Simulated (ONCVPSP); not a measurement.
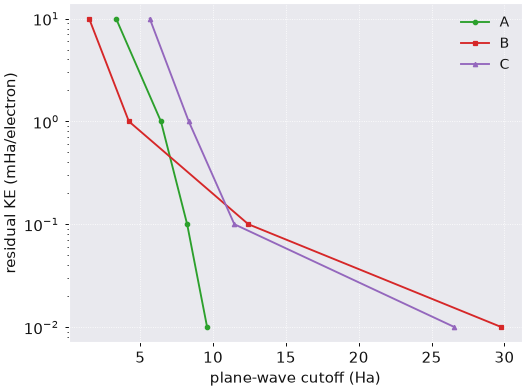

The residual kinetic energy of the 7s wave for 3 variants of one potential.

Base settings:

Radium (Ra), optimised norm-conserving Vanderbilt (ONCV), made with ONCVPSP 4.0.1 (LDA (Perdew-Zunger), scalar-relativistic). Core [Xe] 4f14 5d10, reference 6s2 6p6 7s2. Waves: 6s+7s: rc 2.95 bohr, ncon 5, nbas 9, qcut 4.5 1/bohr, 2 projectors; 6p: rc 2.10 bohr, ncon 3, nbas 7, qcut 4.5 1/bohr, 2 projectors, debl 3.1 Ha; d scattering state at 0.13 Ha: rc 3.05 bohr, ncon 4, nbas 8, qcut 3.7 1/bohr, 2 projectors, debl 1.1 Ha. Local part: polynomial inside 1.65 bohr (lpopt 5, dvloc0 0 Ha). Core correction: Teter function, fcfact 5.75, rcfact 1.55.

In the d channel the program set the typed energies aside and used 0.050, 1.150 Ha.

Match the curves to these variants:
1. base
2. all radii scaled by 0.75 (s 2.22, p 1.58, d 2.30 bohr)
3. s: qcut 3.1

Answer. A = 1, B = 3, C = 2.

What did the other tests of these runs give?

Answer. A: loose cutoff 8.6 Ha; bound ghosts flagged s; largest test error -9.9 meV. B: loose cutoff 8.6 Ha; bound ghosts flagged s; largest test error -14 meV. C: loose cutoff 10 Ha; bound ghosts flagged s; largest test error -7.5 meV. The loose cutoff is the first of the cutoffs at which the residual kinetic energy of the hardest occupied pseudo-wave falls to 1 and 0.1 mHa per electron.

Time and hardware: 3 timed runs behind this took 4.1 to 4.6 s of wall time each, on one thread (processor not recorded).
